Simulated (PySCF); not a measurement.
# Excited-state calculation, with input and output: C₈H₁₀

The run: excited-state calculation of C₈H₁₀. Method and program: TDDFT PBE0/6-31G-J, vertical, gas phase, core orbitals frozen in the response (PySCF 2.14.0).

The geometry comes from this level: GFN2-xTB. It belongs to a series of runs on one base structure; here: PBE0/6-31G-J; 12 states; level_shift 0.3.

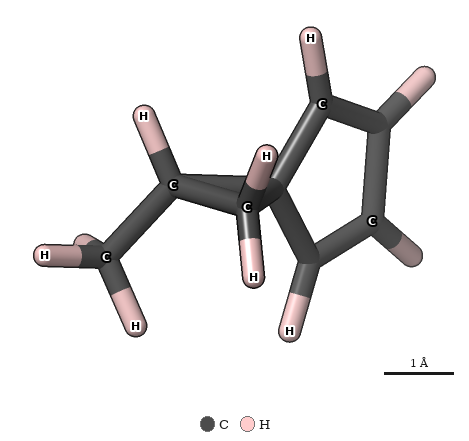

The input geometry (stick view, seen at a tilt). Bond lengths as drawn: C–C 1.34 to 1.53 Å and C–H 1.07 to 1.09 Å.

**Input**
```
{"job": {"kind": "uv", "xc": "PBE0", "basis": "6-31G-J", "nstates": 12, "ntriplets": 0, "tda": false, "scf": {"level_shift": 0.3}}, "charge": 0, "multiplicity": 1}
C     -2.066696    -0.375338     0.918567
C     -1.214544    -0.505135    -0.315508
C     -0.934636     0.663817    -1.180405
C      0.195135     0.082071    -0.343907
C      1.311625    -0.656969    -0.949791
C      2.429088    -0.403618    -0.246348
C      2.110993     0.505033     0.829486
C      0.799903     0.801403     0.784914
H     -1.736741    -1.072021     1.687177
H     -3.104745    -0.598805     0.675222
H     -2.018261     0.632215     1.321661
H     -1.304213    -1.467324    -0.806948
H     -1.307376     1.629776    -0.874878
H     -0.870478     0.531690    -2.249565
H      1.203892    -1.290213    -1.811201
H      3.411465    -0.799184    -0.432174
H      2.829053     0.874080     1.539739
H      0.257777     1.454838     1.442300
```

The first line tells a small driver script what to run in PySCF; the rest is the geometry in Å.

Launch command:
```bash
OMP_NUM_THREADS=1 python <driver script> task.json out
```

**The program's output**
```
final grid: 143384 points
cycle   1  E = -310.3735746327  dE =  1.417e+00  |g| = 3.065e-01  |ddm| = 4.055e+00
cycle   2  E = -310.4006847688  dE = -2.711e-02  |g| = 1.188e-01  |ddm| = 5.644e-01
cycle   3  E = -310.4045387608  dE = -3.854e-03  |g| = 3.630e-02  |ddm| = 1.816e-01
cycle   4  E = -310.4049424901  dE = -4.037e-04  |g| = 1.132e-02  |ddm| = 5.473e-02
cycle   5  E = -310.4049968911  dE = -5.440e-05  |g| = 3.294e-03  |ddm| = 2.026e-02
cycle   6  E = -310.4050056082  dE = -8.717e-06  |g| = 1.632e-03  |ddm| = 8.511e-03
cycle   7  E = -310.4050080284  dE = -2.420e-06  |g| = 7.936e-04  |ddm| = 4.248e-03
cycle   8  E = -310.4050087322  dE = -7.038e-07  |g| = 3.797e-04  |ddm| = 2.677e-03
cycle   9  E = -310.4050089316  dE = -1.994e-07  |g| = 2.166e-04  |ddm| = 1.196e-03
cycle  10  E = -310.4050089879  dE = -5.634e-08  |g| = 1.217e-04  |ddm| = 5.925e-04
cycle  11  E = -310.4050090043  dE = -1.643e-08  |g| = 6.359e-05  |ddm| = 3.098e-04
cycle  12  E = -310.4050090088  dE = -4.463e-09  |g| = 3.518e-05  |ddm| = 1.559e-04
cycle  13  E = -310.4050090100  dE = -1.228e-09  |g| = 1.951e-05  |ddm| = 8.081e-05
cycle  14  E = -310.4050090104  dE = -3.454e-10  |g| = 1.019e-05  |ddm| = 4.224e-05
level shift removed, Fock matrix diagonalised once more
converged SCF energy = -310.4050090104

Static polarisability (au): isotropic 74.870, principal 51.307 73.078 100.223

Singlet excitations
state   eV       nm        f      main configurations
  1   5.0414    245.9   0.05399   H->L 0.98
  2   6.2915    197.1   0.22468   H-1->L 0.85, H->L+1 0.11
  3   6.9349    178.8   0.01374   H-2->L 0.97
  4   7.6730    161.6   0.00005   H-3->L 0.94
  5   7.7645    159.7   0.01553   H->L+2 0.68, H->L+1 0.24
  6   7.9808    155.4   0.00260   H->L+3 0.94
  7   8.0826    153.4   0.35107   H->L+1 0.40, H-4->L 0.24, H->L+2 0.17
  8   8.2447    150.4   0.03712   H-5->L 0.54, H-4->L 0.34
  9   8.4955    145.9   0.00206   H->L+4 0.83
 10   8.7297    142.0   0.04039   H-6->L 0.45, H-4->L 0.24, H-5->L 0.22
 11   8.8667    139.8   0.00158   H->L+5 0.88
 12   9.0167    137.5   0.00138   H-7->L 0.89
```

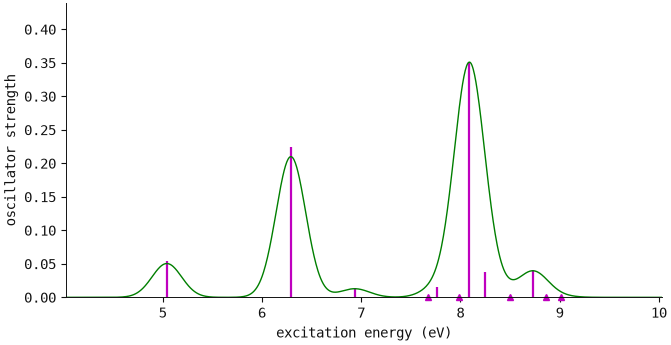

Computed excitations as sticks (degenerate states added up, dark ones marked on the axis), with a Gaussian envelope of 0.35 eV full width at half maximum, scaled to the tallest. Of the 12 states the lowest lies at 5.04 eV (f = 0.054); the strongest line is at 8.08 eV, or 153 nm (f = 0.351).

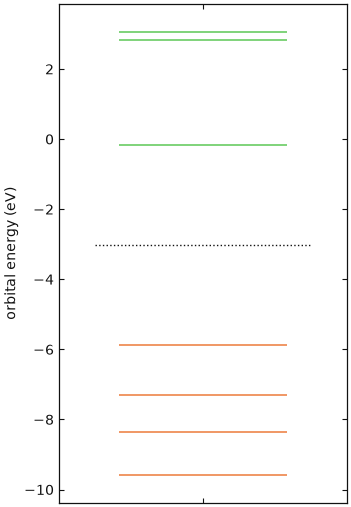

Orbital energies near the frontier; the dotted line parts filled from empty levels, and levels within 0.02 eV of each other stand side by side. Highest filled −5.89 eV, lowest empty −0.17 eV, 5.72 eV apart.

**Key numbers**

```json
{"quantity": "outcome", "value": "converged"}
{"quantity": "total energy", "value": "−310.405009 hartree"}
{"quantity": "HOMO", "value": "−5.89 eV"}
{"quantity": "LUMO", "value": "−0.17 eV"}
{"quantity": "dipole moment", "value": "1.26 D"}
{"quantity": "mean polarisability", "value": "74.87 a.u."}
{"quantity": "lowest excitation", "value": "5.04 eV"}
{"quantity": "hardware", "value": "1 CPU thread, shared host"}
{"quantity": "wall time", "value": "21 s"}
{"quantity": "peak memory", "value": "0.77 GiB"}
```

Settings chosen away from the usual ones: PBE0/6-31G-J; 12 states; level_shift 0.3.

Hardware used: one thread of Intel Xeon 6975P-C. The machine was shared with other jobs.
